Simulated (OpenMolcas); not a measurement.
**Multiconfigurational calculation, with input and output: Re⁶⁺ complex**

System: Re⁶⁺ with 6 ligands (F; octahedron, 1.86 Å), with no charges around it.
Method: state-averaged CASSCF, active space 1 electron in the shell 5d, basis ANO-RCC-VTZP on the metal and ANO-RCC-VDZP on the ligands, DKH2 scalar Hamiltonian, spin-orbit coupling by RASSI with atomic mean-field integrals (OpenMolcas).

## Input file
```
&GATEWAY
Coord
7

Re 0.0 0.0 0.0
F 1.860000 0.000000 0.000000
F 0.000000 1.860000 0.000000
F -1.860000 0.000000 0.000000
F 0.000000 -1.860000 0.000000
F 0.000000 0.000000 1.860000
F 0.000000 0.000000 -1.860000
Basis=Re.ANO-RCC-VTZP,F.ANO-RCC-VDZP
Group=XYZ
NoMove
AngMom=0.0 0.0 0.0
AMFI
RICD
&SEWARD
&RASSCF
FileOrb=start.orb
Symmetry=1
Spin=2
nActEl=1 0 0
Inactive=30 34
Ras2=5 0
CIRoot=5 5 1
SDav=5
CIMx=300
Iter=150 100
PrWF=0.3
OrbListing=Nothing
MaxOrb=0
LevShft=1.0
>>> COPY $Project.JobIph JOB001
&RASSI
NrOfJobIphs=1 5
1 2 3 4 5
IphNames
JOB001
EJob
SpinOrbit
DIPRint=1.0
SOCoupling=1000.0
Subsets=2
Property=9
'ANGMOM' 1 'ANGMOM' 2 'ANGMOM' 3 'MLTPL  1' 1 'MLTPL  1' 2 'MLTPL  1' 3
'AMFI' 1 'AMFI' 2 'AMFI' 3
SOProperty=3
'ANGMOM' 1 'ANGMOM' 2 'ANGMOM' 3
```

The file start.orb holds starting orbitals from an earlier step. A driver script formed the levels outside the program, from RASSI's spin-orbit matrix and the active-space energies, averaged over the components of each term or state.

Run as:
```bash
OMP_NUM_THREADS=1 MOLCAS_MEM=2457 MOLCAS_PROJECT=a pymolcas a.inp > a.log  # once for each step of the input, in one work folder
```

## Log (extracts)
```
--- SEWARD ---
Basis set label: RE.ANO-RCC...8S7P5D3F2G1H.

      Electronic valence basis set:
      ------------------
      Associated Effective Charge  75.000000 au
      Associated Actual Charge     75.000000 au
      Nuclear Model: Point charge

      Shell  nPrim  nBasis  Cartesian Spherical Contaminant
         s      24       8        X
         p      21       7        X
         d      15       5                 X
         f      11       3                 X
         g       4       2                 X
         h       2       1                 X
                  Relativistic Douglas-Kroll-Hess integrals:
                    - DKH order of Hamiltonian: 2
                    - DKH order of Properties : 0
                  Atomic mean-field integrals
--- RASSCF ---
Wave function specifications:
      -----------------------------

      Number of closed shell electrons         128
      Number of electrons in active shells       1
      Max number of holes in RAS1 space          0
      Max nr of electrons in RAS3 space          0
      Number of inactive orbitals               64
      Number of active orbitals                  5
      Number of secondary orbitals             119
      Spin quantum number                      0.5
      State symmetry                             1
Orbital specifications:
      -----------------------

      Symmetry species                           1   2
                                                ag  au
      Frozen orbitals                            0   0
      Inactive orbitals                         30  34
      Active orbitals                            5   0
      RAS1 orbitals                              0   0
      RAS2 orbitals                              5   0
      RAS3 orbitals                              0   0
      Secondary orbitals                        58  61
      Deleted orbitals                           0   0
      Number of basis functions                 93  95
      Number of CSFs                             5
      Number of root(s) required                 5
      Iter CI   SX   CI       RASSCF       Energy    max ROT     max BLB   max BLB  Level Ln srch  Step   QN
          iter iter root      energy       change     param      element    value   shift minimum  type update
 Nr of preliminary CI iterations:   1
      Total energies have been shifted. Add               -17000.00 au
        1   1   14    0  -271.64220128    0.00E+00  -1.28E-01*  30  33 1  5.05E-01*  1.21   0.00    SX    NO
        2   1   15    0  -273.19082642   -1.55E+00*  1.29E-01*  30  33 1  4.03E-01*  0.85   0.00    SX    NO
        3   1   15    0  -273.75330023   -5.62E-01* -7.85E-02   30  33 1  2.04E-01*  0.57   0.00    SX    NO
        4   1   15    0  -273.89115273   -1.38E-01* -2.29E-02   18  64 2  7.33E-02*  0.66   0.00    SX    NO
        5   1   14    0  -273.91597768   -2.48E-02* -2.14E-02   13  38 2  4.85E-02*  0.65   1.24    QN   YES
        6   1   13    0  -273.92523062   -9.25E-03* -4.19E-03   13  48 2  8.34E-03*  0.66   1.03    QN   YES
        7   1   12    0  -273.92573182   -5.01E-04* -3.28E-03   30  33 1 -5.47E-03*  0.66   1.58    QN   YES
        8   1   11    0  -273.92591482   -1.83E-04* -1.47E-03   30  33 1 -2.27E-03*  0.66   1.21    QN   YES
        9   1   11    0  -273.92594938   -3.46E-05* -9.42E-04   30  33 1 -1.29E-03*  0.66   1.65    LS   YES
       10   1   11    0  -273.92595567   -6.29E-06*  4.67E-04   13  48 2 -7.70E-04*  0.66   1.01    QN   YES
       11   1   10    0  -273.92596298   -7.31E-06*  2.16E-04   18  60 1 -3.54E-04*  0.66   1.46    LS   YES
       12   1   10    0  -273.92596379   -8.12E-07* -1.41E-04   13  48 2  3.16E-04*  0.66   1.00    QN   YES
       13   1    9    0  -273.92596420   -4.01E-07* -5.89E-05   22  63 2  6.67E-05   0.66   1.26    QN   YES
       14   1    7    0  -273.92596425   -5.70E-08* -1.52E-05   30  33 1 -1.57E-05   0.66   1.18    QN   YES
       15   1    6    0  -273.92596426   -3.85E-09  -3.51E-06   18  60 1  8.65E-06   0.66   1.32    QN   YES
      Convergence after 15 iterations
       16   1    6    0  -273.92596426   -6.11E-10  -3.51E-06   18  60 1  3.42E-06   0.66   1.32    QN   YES
      Natural orbitals and occupation numbers for root  1
      sym 1:   0.000000   1.000000   0.000000   0.000000   0.000000
      Natural orbitals and occupation numbers for root  2
      sym 1:   0.000000   0.000000   0.000000   1.000000   0.000000
      Natural orbitals and occupation numbers for root  3
      sym 1:   1.000000   0.000000  -0.000000   0.000000   0.000000
::    RASSCF root number  1 Total energy: -17274.00870015
::    RASSCF root number  2 Total energy: -17274.00870015
::    RASSCF root number  3 Total energy: -17274.00870015
::    RASSCF root number  4 Total energy: -17273.80186041
::    RASSCF root number  5 Total energy: -17273.80186041
--- RASSI ---
SPIN-FREE ENERGIES:
  (Shifted by EMIN (a.u.) =     -17274.0087001550)

 SF State       Relative EMIN(au)   Rel lowest level(eV)    D:o, cm**(-1)

     1             0.0000000000        0.0000000000              0.0000
     2             0.0000000000        0.0000000000              0.0000
     3             0.0000000000        0.0000000000              0.0000
     4             0.2068397453        5.6283961998          45396.0768
     5             0.2068397453        5.6283961998          45396.0768
     Dipole printing threshold changed to   1.00000000E+00
Eigenvalues of complex Hamiltonian:
   -----------------------------------
  (Shifted by EMIN (a.u.) =     -17274.0087001550)

 SO State       Relative EMIN(au)   Rel lowest level(eV)    D:o, cm**(-1)

     1            -0.0090903445        0.0000000005              0.0000
     2            -0.0090903445        0.0000000005              0.0000
     3            -0.0090903445        0.0000000000              0.0000
     4            -0.0090903445        0.0000000000              0.0000
     5             0.0148949739        0.6526737625           5264.1689
     6             0.0148949739        0.6526737625           5264.1689
     7             0.2084826028        5.9204615067          47751.7424
     8             0.2084826028        5.9204615067          47751.7424
     9             0.2084826028        5.9204615070          47751.7424
    10             0.2084826028        5.9204615070          47751.7424
Weights of the five most important spin-orbit-free states for each spin-orbit state.

 SO State  Total energy (au)           Spin-free states, spin, and weights
 -------------------------------------------------------------------------------------------------------
    1        -0.009090       3 0.5  0.6037    2 0.5  0.3483    1 0.5  0.0405    5 0.5  0.0068    4 0.5  0.0008
    2        -0.009090       3 0.5  0.6033    2 0.5  0.3488    1 0.5  0.0403    5 0.5  0.0068    4 0.5  0.0008
    3        -0.009090       1 0.5  0.6211    2 0.5  0.3134    3 0.5  0.0580    4 0.5  0.0068    5 0.5  0.0008
    4        -0.009090       1 0.5  0.6213    2 0.5  0.3128    3 0.5  0.0583    4 0.5  0.0068    5 0.5  0.0008
    5         0.014895       1 0.5  0.3333    2 0.5  0.3333    3 0.5  0.3333    4 0.5  0.0000    5 0.5  0.0000
    6         0.014895       1 0.5  0.3333    2 0.5  0.3333    3 0.5  0.3333    4 0.5  0.0000    5 0.5  0.0000
    7         0.208483       5 0.5  0.9259    4 0.5  0.0665    3 0.5  0.0047    2 0.5  0.0024    1 0.5  0.0004
    8         0.208483       5 0.5  0.9259    4 0.5  0.0665    3 0.5  0.0047    2 0.5  0.0024    1 0.5  0.0004
    9         0.208483       4 0.5  0.9259    5 0.5  0.0665    1 0.5  0.0046    2 0.5  0.0026    3 0.5  0.0003
   10         0.208483       4 0.5  0.9259    5 0.5  0.0665    1 0.5  0.0046    2 0.5  0.0026    3 0.5  0.0003
 -------------------------------------------------------------------------------------------------------
```

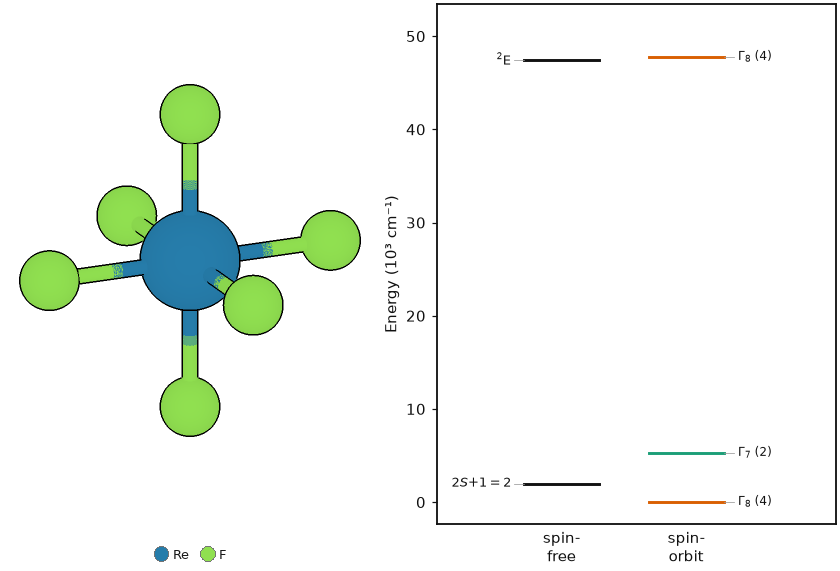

*Re⁶⁺ (5d) with 6 ligands, F⁻, at 1.86 Å (arrangement: octahedron, Oh), and its levels. Labels give the representation in O, Td, D4 or D3 as the site allows (double group for half-integer spin) where it could be assigned and, in brackets, the degeneracy; spin-free states, where drawn, share the zero of the spin-orbit levels.*

The ground level is Γ₈, 4-fold degenerate, 100 % from states of spin multiplicity 2. The next level lies at 5,260 cm⁻¹ (Γ₇). The active orbitals hold 67 to 81 % metal character (Löwdin), and the Mulliken charge of the metal is +2.61.

## Results in brief

- outcome: converged
- energy of the lowest spin-free term: −17274.00870 hartree
- energy of the lowest spin-orbit level: −17274.01779 hartree
- largest spread among components of a term: 0.0 cm⁻¹
- hardware: 1 thread of Arm Neoverse V1, 24 GiB of memory available, shared host
- wall time: 32 s
- peak memory: 0.65 GiB

## Remarks

Limits: covalent bonds, ligand orbitals missing from the active space; distances are set from ionic radii, not optimised.
